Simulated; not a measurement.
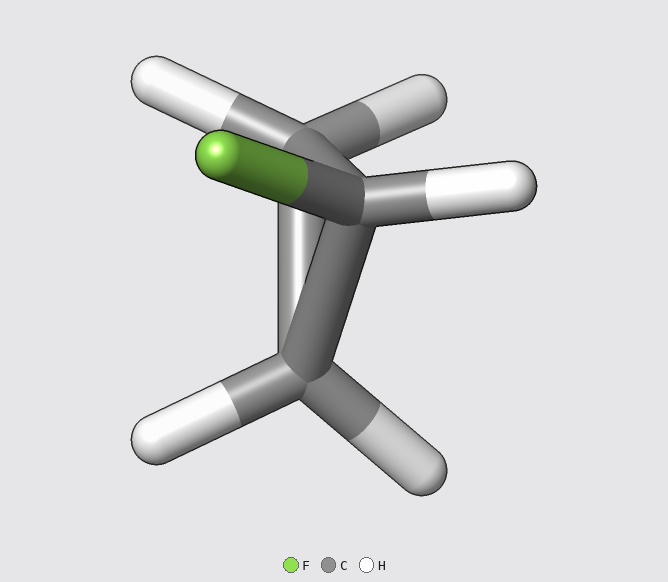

The picture shows a molecular structure as a stick model.

The computed structure is the end point of a PBE0-D4/def2-TZVP optimisation.

> Which formula does it have?

C3H5F, 9 atoms: 3 carbon, 5 hydrogen and 1 fluorine.

> Name some functional groups or characteristic bonds that it holds.

Among them: C–F bond.

The parts below concern this one geometry. Atoms keep their numbers from picture to picture.

## Shape

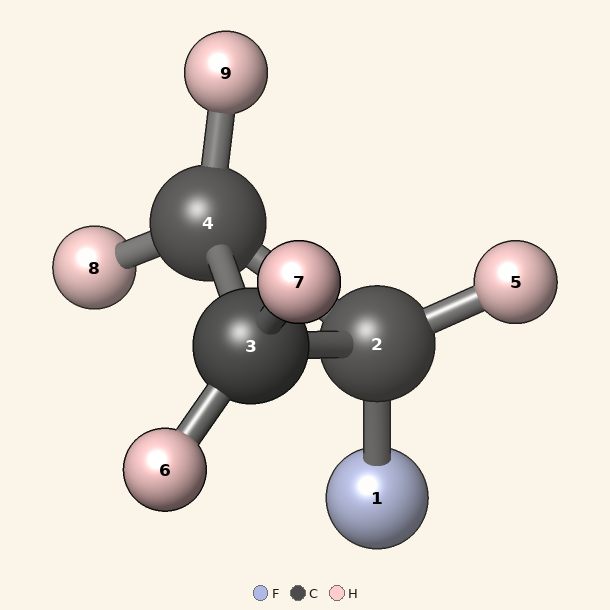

Numbered structure.

List the bonds and their lengths.

```json
{"bond": "F1–C2", "length (Å)": "1.365", "order": "single"}
{"bond": "C2–C3", "length (Å)": "1.482", "order": "single"}
{"bond": "C2–C4", "length (Å)": "1.482", "order": "single"}
{"bond": "C2–H5", "length (Å)": "1.084", "order": "single"}
{"bond": "C3–C4", "length (Å)": "1.511", "order": "single"}
{"bond": "C3–H6", "length (Å)": "1.083", "order": "single"}
{"bond": "C3–H7", "length (Å)": "1.083", "order": "single"}
{"bond": "C4–H8", "length (Å)": "1.083", "order": "single"}
{"bond": "C4–H9", "length (Å)": "1.083", "order": "single"}
```

## Dipole moment

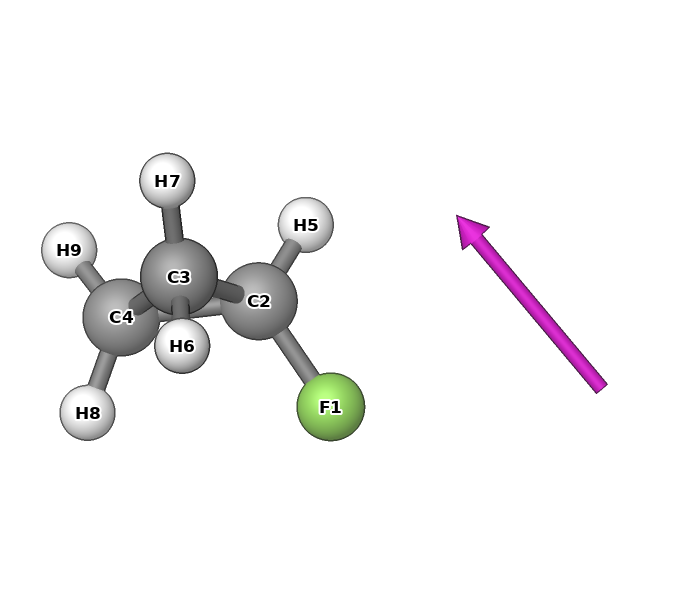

The arrow beside the molecule shows the direction of the dipole moment, from the negative to the positive end (its length means nothing). Method: RKS B3LYP-D4/def2-TZVPP.

> How large is the dipole moment?

1.72 D; it points from the side of F1 to the side of H7, H9 (the outermost atoms at the two ends).

## Vibrations

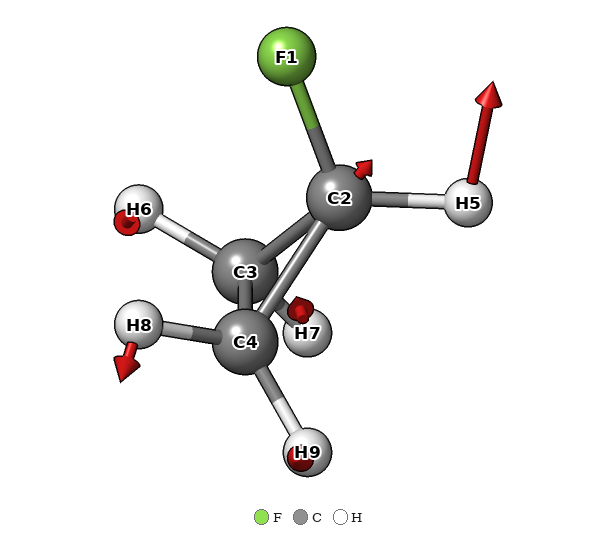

The arrows show one normal mode. Harmonic vibrations computed with RKS PBE0-D4/def2-TZVP at a stationary point of the same level.

> Estimate its harmonic wavenumber.

1250 cm⁻¹; it is mode 13 of 21 counted from the lowest.

## Electronic properties

Level of theory: RKS HSE06-D4/def2-TZVPP.

> Estimate the LUMO energy (Kohn–Sham orbital).

1.20 eV.

> Give the HOMO energy (Kohn–Sham orbital) at this level.

−7.80 eV.

> What is the dispersion correction?

−8.7 kJ/mol.

## Charges

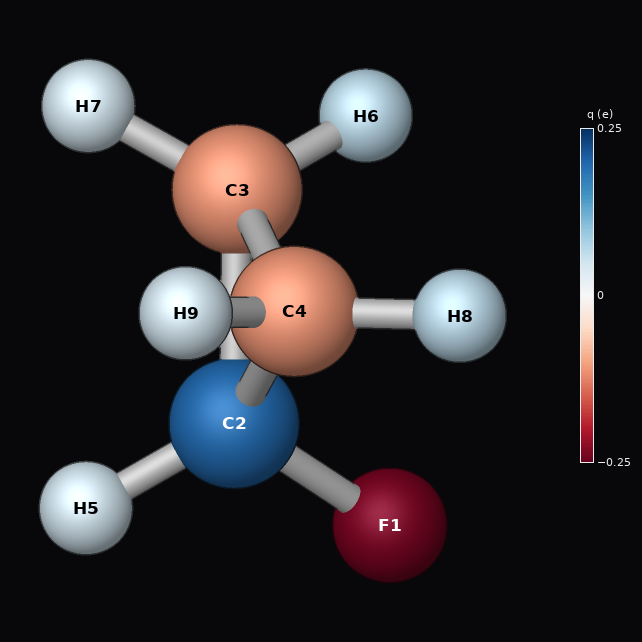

Atoms are coloured by their Mulliken charges. Level of theory: RKS r2SCAN-D4/def2-TZVPP.

List the Mulliken charges.

```
atom  value (e)
  F1      −0.24
  C2       0.19
  C3      −0.11
  C4      −0.11
  H5       0.04
  H6       0.07
  H7       0.04
  H8       0.07
  H9       0.04
```

Mulliken values depend strongly on the basis set and can even reverse the polarity of a bond.

Wall times with 9 atoms in the input: HSE06-D4/def2-TZVPP single point, 2.8 s; B3LYP-D4/def2-TZVPP single point, 3.5 s; r2SCAN-D4/def2-TZVPP single point, 4.7 s; PBE0-D4/def2-TZVP relaxation, 18 s; PBE0-D4/def2-TZVP vibrational analysis, 61 s. They ran on 2 threads (processor not recorded). The times give a sense of scale, and aren't a controlled comparison. The program was a development build.
